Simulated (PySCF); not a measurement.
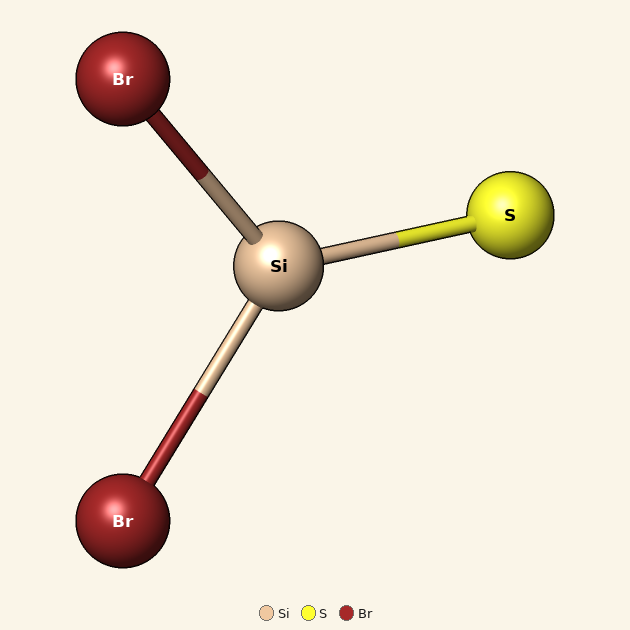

Rendered structure (ball-and-stick style). Every bond is drawn as one stick, whatever its order.

The geometry was computed by an optimisation with PBE/def2-SVP.

Count the atoms of each element.

Answer. SiSBr₂, 4 atoms: 1 silicon, 1 sulfur and 2 bromine.

How many sets of symmetry-equivalent atoms are there?

Answer. 3: 1 Si, 1 S, 2 Br.

Give a SMILES string for it.

Answer. S=[Si](Br)Br

Count the bonded pairs by element.

Answer. 2 Br–Si, 1 S–Si.

More results for the same structure follow; atom numbers are the same in all pictures, views and colours differ.

## Shape

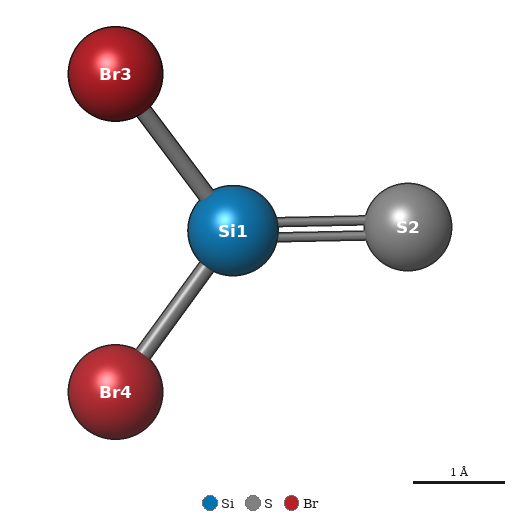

List the bonds and their lengths.

```json
{"bond": "Si1–S2", "length (Å)": "1.957", "order": "double"}
{"bond": "Si1–Br3", "length (Å)": "2.216", "order": "single"}
{"bond": "Si1–Br4", "length (Å)": "2.216", "order": "single"}
```

## Charges

The questions are on Mulliken charges. Level of theory: RKS-based PBE, Si def2-SVP, S def2-SVP, Br def2-SVP; non-relativistic; density fitting (PySCF 2.14.0).

List the Mulliken charges.

```csv
atom,value (e)
Si1,0.42
S2,−0.19
Br3,−0.12
Br4,−0.12
```

## Dipole moment

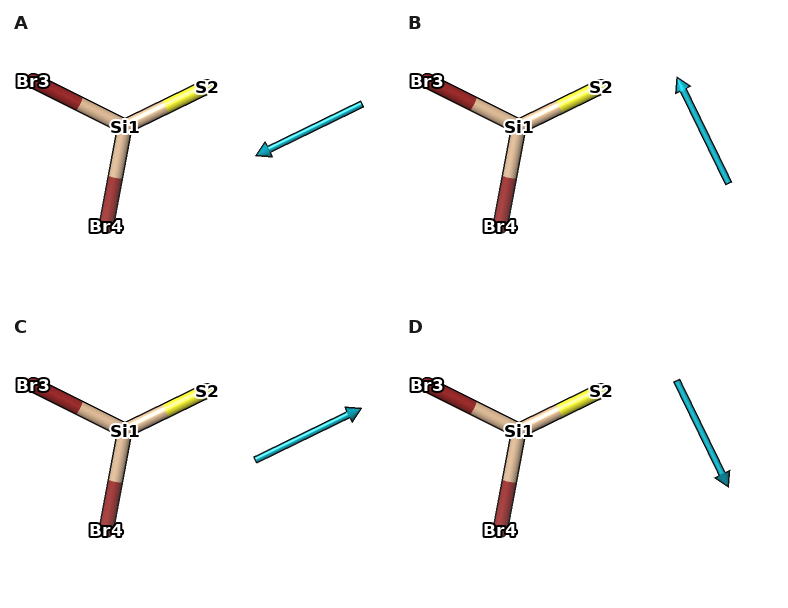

The same molecule four times, each with an arrow. Method: RKS-based PBE, Si def2-SVP, S def2-SVP, Br def2-SVP; non-relativistic; density fitting (PySCF 2.14.0).

Which arrow points along the dipole moment, from the negative to the positive end?

Answer. A. The dipole moment is 1.77 D; it points from the side of S2 to the side of Br3, Br4 (the outermost atoms at the two ends).

## Vibrations

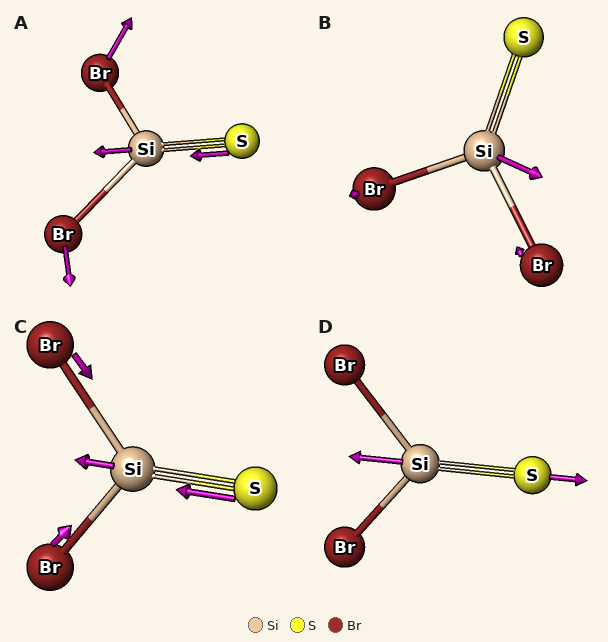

4 normal modes of one molecule or complex, as arrows. Harmonic vibrations computed with RKS-based PBE, Si def2-SVP, S def2-SVP, Br def2-SVP; non-relativistic; density fitting (PySCF 2.14.0) at a stationary point of the same level.

Match the panels to the wavenumbers 120 cm⁻¹, 304 cm⁻¹, 475 cm⁻¹, 759 cm⁻¹.

Answer. A: 120 cm⁻¹, Br–Si–Br bending
B: 475 cm⁻¹
C: 304 cm⁻¹, in-phase stretching of 2 Br–Si bonds
D: 759 cm⁻¹, S–Si stretching

Mulliken values depend strongly on the basis set and can even reverse the polarity of a bond.

The PySCF run behind this (4 atoms in its input) needed 41 s on 4 threads (processor not recorded).
